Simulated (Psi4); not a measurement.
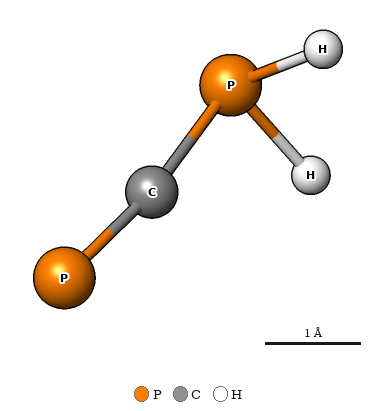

**Figure 1.** The input geometry (ball-and-stick view, seen at a tilt). Bond lengths as drawn: C–P 1.56 to 1.75 Å and H–P 1.40 Å.

Field calculation, with input and output: CH2P2

The run: field calculation of CH2P2, SMILES P#CP. Method and program: CCSD/cc-pVDZ, RHF, in an applied electric field (Psi4 1.11).

The run did not end well. The geometry comes from this level: GFN2-xTB.

### Input file (job.dat)
```
memory 1.6 GB

molecule geom {
  P     -0.184270    -1.526160     1.855470
  C     -0.179400    -0.463280     0.711510
  P     -0.345190     0.838030    -0.445400
  H     -0.313860     0.025160    -1.585910
  H      1.022730     1.126250    -0.535670
  symmetry c1
  no_reorient
  no_com
}

set globals {
  reference rhf
  scf_type pk
  freeze_core true
  perturb_h true
  perturb_with dipole
  perturb_dipole [0.0, 0.0, -0.005]
  diis false
  cachelevel 0
  df_scf_guess false
  maxiter 80
}

E, wfn = energy('ccsd/cc-pVDZ', return_wfn=True)
```

Hardware: 1 thread of Intel Xeon (Granite Rapids), 16 GiB of memory available, shared host.

Launch command:
```bash
psi4 job.dat job.out -n 1
```

### What the program printed
```
Psi4 1.11 release

   => Loading Basis Set <=

    Name: CC-PVDZ
    Role: ORBITAL
    Keyword: BASIS

         ---------------------------------------------------------
                                   SCF
                              RHF Reference
                        1 Threads,   1525 MiB Core
         ---------------------------------------------------------

  ==> Geometry <==

    Molecular point group: c1
    Full point group: C1

    Geometry (in Angstrom), charge = 0, multiplicity = 1:

       Center              X                  Y                   Z               Mass
    ------------   -----------------  -----------------  -----------------  -----------------
         P           -0.184270000000    -1.526160000000     1.855470000000    30.973761998420
         C           -0.179400000000    -0.463280000000     0.711510000000    12.000000000000
         P           -0.345190000000     0.838030000000    -0.445400000000    30.973761998420
         H           -0.313860000000     0.025160000000    -1.585910000000     1.007825032230
         H            1.022730000000     1.126250000000    -0.535670000000     1.007825032230

  Running in c1 symmetry.

  Rotational constants: A =      1.50336  B =      0.07784  C =      0.07538 [cm^-1]
  Rotational constants: A =  45069.60199  B =   2333.60994  C =   2259.74663 [MHz]
  Nuclear repulsion =  112.057636960950234

  Charge       = 0
  Multiplicity = 1
  Electrons    = 38
  Nalpha       = 19
  Nbeta        = 19

  ==> Algorithm <==

  SCF Algorithm Type is PK.
  DIIS disabled.
  MOM disabled.
  Fractional occupation disabled.
  Guess Type is SAD.
  Energy threshold   = 1.00e-08
  Density threshold  = 1.00e-08
  Integral threshold = 1.00e-12

  ==> Primary Basis <==

  Basis Set: CC-PVDZ
    Blend: CC-PVDZ
    Number of shells: 28
    Number of basis functions: 60
    Number of Cartesian functions: 63
    Spherical Harmonics?: true
    Max angular momentum: 2

  ==> Integral Setup <==

  Using in-core PK algorithm.
   Calculation information:
      Number of atoms:                   5
      Number of AO shells:              28
      Number of primitives:            132
      Number of atomic orbitals:        63
      Number of basis functions:        60

      Integral cutoff                 1.00e-12
      Number of threads:                 1

  Performing in-core PK
  Using 3350730 doubles for integral storage.
  We computed 82119 shell quartets total.
  Whereas there are 82621 unique shell quartets.

  ==> DiskJK: Disk-Based J/K Matrices <==

    J tasked:                  Yes
    K tasked:                  Yes
    wK tasked:                  No
    Memory [MiB]:             1144
    Schwarz Cutoff:          1E-12

  Perturbing V by -0.005000 mu(z).
  Minimum eigenvalue in the overlap matrix is 4.8896143849E-03.
  Reciprocal condition number of the overlap matrix is 1.1998181796E-03.
    Using symmetric orthogonalization.

  ==> Pre-Iterations <==

  SCF Guess: Superposition of Atomic Densities via on-the-fly atomic UHF (no occupation information).

   -------------------------
    Irrep   Nso     Nmo
   -------------------------
     A         60      60
   -------------------------
    Total      60      60
   -------------------------

  ==> Iterations <==

                        Total Energy        Delta E     RMS |[F,P]|

   @RHF iter SAD:  -719.81437956171385   -7.19814e+02   0.00000e+00
   @RHF iter   1:  -720.39489890515210   -5.80519e-01   3.86622e-03 ADIIS
   @RHF iter   2:  -720.42699432608140   -3.20954e-02   2.80874e-03 ADIIS
   @RHF iter   3:  -720.42978865227690   -2.79433e-03   2.74476e-03 ADIIS
   @RHF iter   4:  -720.44542571868249   -1.56371e-02   4.06961e-04 ADIIS
   @RHF iter   5:  -720.44570970934808   -2.83991e-04   3.38530e-04 ADIIS
   @RHF iter   6:  -720.44597577172874   -2.66062e-04   6.94560e-05
   @RHF iter   7:  -720.44600577022891   -2.99985e-05   3.12208e-05
   @RHF iter   8:  -720.44601238366715   -6.61344e-06   1.57583e-05
   @RHF iter   9:  -720.44601416031821   -1.77665e-06   8.63923e-06
[... 61 lines of further cycles ...]
   @RHF iter  71:  -720.44601475820446    3.89009e-08   1.80515e-05
   @RHF iter  72:  -720.44601471699434    4.12101e-08   1.85849e-05
   @RHF iter  73:  -720.44601467326322    4.37311e-08   1.91394e-05
   @RHF iter  74:  -720.44601462693618    4.63270e-08   1.97048e-05
   @RHF iter  75:  -720.44601457777480    4.91614e-08   2.02929e-05
   @RHF iter  76:  -720.44601452569941    5.20754e-08   2.08922e-05
   @RHF iter  77:  -720.44601447043010    5.52693e-08   2.15160e-05
   @RHF iter  78:  -720.44601441189104    5.85391e-08   2.21511e-05
   @RHF iter  79:  -720.44601434975812    6.21329e-08   2.28127e-05
   @RHF iter  80:  -720.44601428395220    6.58059e-08   2.34859e-05

PsiException: Could not converge SCF iterations in 80 iterations.

  Failed to converge.

psi4.driver.p4util.exceptions.SCFConvergenceError: Could not converge SCF iterations in 80 iterations.

Printing out the relevant lines from the Psithon --> Python processed input file:
    core.set_global_option("PERTURB_DIPOLE", [0.0, 0.0, -0.005])
    core.set_global_option("DIIS", "false")
    core.set_global_option("CACHELEVEL", 0)
    core.set_global_option("DF_SCF_GUESS", "false")
    core.set_global_option("MAXITER", 80)
--> E, wfn = energy('ccsd/cc-pVDZ', return_wfn=True)

!------------------------------------------------------!
!                                                      !
!  Could not converge SCF iterations in 80 iterations. !
!                                                      !
!------------------------------------------------------!

    Psi4 run time: 0:00:02.89
```

### What the run reported

- outcome: not converged
- wall time: 3.6 s
- peak memory: 0.29 GiB

### What went wrong

Settings chosen away from the usual ones: diis set to false; cachelevel set to 0; df_scf_guess set to false. The run did not converge: “Could not converge SCF iterations in 80 iterations.” Its last values are not results.
